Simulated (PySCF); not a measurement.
# Two runs on C₂H₄F₂

System: C₂H₄F₂.
Method of run 1: GIAO PBE0/pcSseg-1 NMR shielding, non-relativistic, IEF-PCM cyclohexane (PySCF 2.14.0).

The geometry comes from this level: PBE0-D3(BJ)/def2-SVP. Text and figures count atoms from 1; the logs count them from 0 in places.

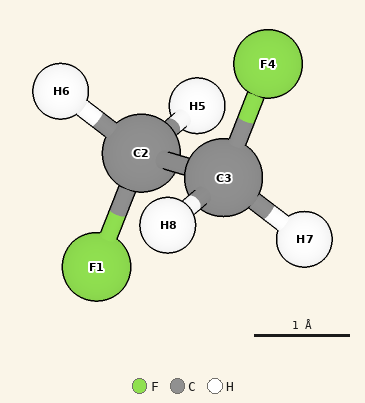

The structure as given in the input (ball-and-stick view, seen at a tilt; atoms are numbered from 1 in the order of the input).

### Input, run 1
```
{"job": {"xc": "PBE0", "basis": "pcSseg-1", "solvent": "cyclohexane", "kind": "nmr", "pop": false}, "charge": 0, "multiplicity": 1}
F     -1.229920    -0.836236     0.943291
C     -0.750905     0.069676     0.036508
C      0.753137    -0.067527    -0.042886
F      1.232499     0.840525    -0.947333
H     -1.204166    -0.121527    -0.950894
H     -1.024500     1.090101     0.354390
H      1.026988    -1.087111    -0.362904
H      1.205923     0.121511     0.945262
```

The first line tells a small driver script what to run in PySCF; the rest is the geometry in Å.

Command:
```bash
OMP_NUM_THREADS=1 python <driver script> task.json out
```

Hardware: 1 CPU thread, shared host.

### Output (run 1)
```
coarse grid: 6824 points
cycle   1  E = -277.8966213472  dE =  3.059e-01  |g| = 5.571e-01  |ddm| = 2.213e+00
cycle   2  E = -277.8592786565  dE =  3.734e-02  |g| = 7.672e-01  |ddm| = 6.670e-01
cycle   3  E = -277.9427638122  dE = -8.349e-02  |g| = 3.816e-02  |ddm| = 4.020e-01
cycle   4  E = -277.9430142826  dE = -2.505e-04  |g| = 1.188e-02  |ddm| = 2.772e-02
cycle   5  E = -277.9430463265  dE = -3.204e-05  |g| = 3.321e-03  |ddm| = 1.046e-02
cycle   6  E = -277.9430485764  dE = -2.250e-06  |g| = 1.339e-04  |ddm| = 2.320e-03
final grid: 67112 points
cycle   7  E = -277.9800228380  dE = -2.524e-05  |g| = 6.815e-03  |ddm| = 1.355e-02
cycle   8  E = -277.9800168363  dE =  6.002e-06  |g| = 9.279e-03  |ddm| = 8.885e-03
cycle   9  E = -277.9800325416  dE = -1.571e-05  |g| = 7.820e-04  |ddm| = 4.749e-03
cycle  10  E = -277.9800326456  dE = -1.040e-07  |g| = 1.383e-04  |ddm| = 6.069e-04
cycle  11  E = -277.9800326486  dE = -2.903e-09  |g| = 1.159e-05  |ddm| = 7.384e-05
cycle  12  E = -277.9800326486  dE = -1.808e-11  |g| = 6.723e-07  |ddm| = 6.882e-06
converged SCF energy = -277.9800326486

GIAO shielding tensors (ppm)
atom      isotropic    diamagn.    paramagn.     s11        s22        s33       span
  0 F      444.386     471.364     -26.978    411.029    450.550    471.580     60.550
  1 C      103.775     243.377    -139.602     71.506     77.348    162.471     90.965
  2 C      103.775     243.393    -139.618     71.506     77.349    162.471     90.965
  3 F      444.387     471.342     -26.956    411.028    450.551    471.581     60.553
  4 H       26.666      28.142      -1.476     23.631     26.633     29.733      6.102
  5 H       26.666      28.143      -1.477     23.630     26.636     29.733      6.104
  6 H       26.666      28.145      -1.479     23.631     26.632     29.733      6.102
  7 H       26.666      28.147      -1.480     23.630     26.636     29.733      6.103
```

For run 2 the input was changed thus:
```diff
-"solvent": "cyclohexane"
+"solvent": "chloroform"
```

Predict how the results change.

The total energy of run 2 is 1.1 kcal/mol lower: the change of the electrostatic solvation energy at this fixed geometry, without cavity or dispersion terms. The HOMO goes from −9.44 to −9.36 eV. The LUMO goes from 1.87 to 1.94 eV. Of all shieldings, the largest change is that of F1 and F4, by +2.2 ppm. The number of SCF iterations is the same.

### Output (run 2)
```
coarse grid: 6824 points
cycle   1  E = -277.8994150579  dE =  3.032e-01  |g| = 5.532e-01  |ddm| = 2.212e+00
cycle   2  E = -277.8639474745  dE =  3.547e-02  |g| = 7.551e-01  |ddm| = 6.430e-01
cycle   3  E = -277.9444990778  dE = -8.055e-02  |g| = 3.718e-02  |ddm| = 3.892e-01
cycle   4  E = -277.9447365325  dE = -2.375e-04  |g| = 1.126e-02  |ddm| = 2.646e-02
cycle   5  E = -277.9447651642  dE = -2.863e-05  |g| = 3.231e-03  |ddm| = 9.898e-03
cycle   6  E = -277.9447673064  dE = -2.142e-06  |g| = 1.232e-04  |ddm| = 2.243e-03
final grid: 67112 points
cycle   7  E = -277.9817388327  dE = -2.531e-05  |g| = 6.787e-03  |ddm| = 1.353e-02
cycle   8  E = -277.9817331196  dE =  5.713e-06  |g| = 9.177e-03  |ddm| = 8.779e-03
cycle   9  E = -277.9817484510  dE = -1.533e-05  |g| = 7.746e-04  |ddm| = 4.670e-03
cycle  10  E = -277.9817485528  dE = -1.018e-07  |g| = 1.345e-04  |ddm| = 5.911e-04
cycle  11  E = -277.9817485556  dE = -2.747e-09  |g| = 1.109e-05  |ddm| = 7.159e-05
cycle  12  E = -277.9817485556  dE = -1.648e-11  |g| = 6.335e-07  |ddm| = 6.597e-06
converged SCF energy = -277.9817485556

GIAO shielding tensors (ppm)
atom      isotropic    diamagn.    paramagn.     s11        s22        s33       span
  0 F      446.544     471.610     -25.066    412.512    452.904    474.217     61.705
  1 C      103.682     243.462    -139.780     71.304     76.876    162.866     91.562
  2 C      103.682     243.479    -139.796     71.304     76.877    162.866     91.562
  3 F      446.545     471.588     -25.043    412.511    452.905    474.219     61.708
  4 H       26.598      28.085      -1.487     23.557     26.560     29.677      6.120
  5 H       26.599      28.086      -1.488     23.555     26.563     29.677      6.122
  6 H       26.598      28.088      -1.490     23.557     26.560     29.677      6.120
  7 H       26.599      28.091      -1.492     23.556     26.564     29.677      6.122
```

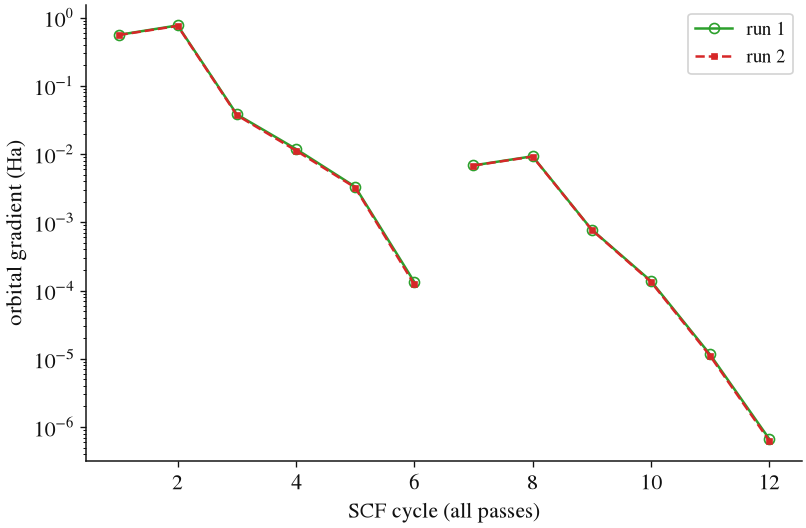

Convergence of the two runs: orbital gradient against the SCF cycle. A break in a curve parts two SCF passes (coarse and final grid). Run 1 takes 12 cycles in all, and run 2 takes 12.

### The two runs side by side

| quantity | run 1 | run 2 |
| --- | --- | --- |
| outcome | converged | converged |
| total energy (hartree) | −277.980033 | −277.981749 |
| HOMO (eV) | −9.44 | −9.36 |
| LUMO (eV) | 1.87 | 1.94 |
| dipole moment (D) | 0.00 | 0.00 |
| shielding of F1 (ppm) | 444.4 | 446.5 |
| shielding of C2 (ppm) | 103.8 | 103.7 |
| shielding of C3 (ppm) | 103.8 | 103.7 |
| shielding of F4 (ppm) | 444.4 | 446.5 |
| shielding of H5 (ppm) | 26.7 | 26.6 |
| shielding of H6 (ppm) | 26.7 | 26.6 |
| shielding of H7 (ppm) | 26.7 | 26.6 |
| SCF iterations | 12 | 12 |
| basis functions | 88 | 88 |
| wall time (shared host) | 3.1 s | 3.1 s |

Hardware for the timed runs behind this: one thread of Arm Neoverse V2. The machines were shared with other jobs.
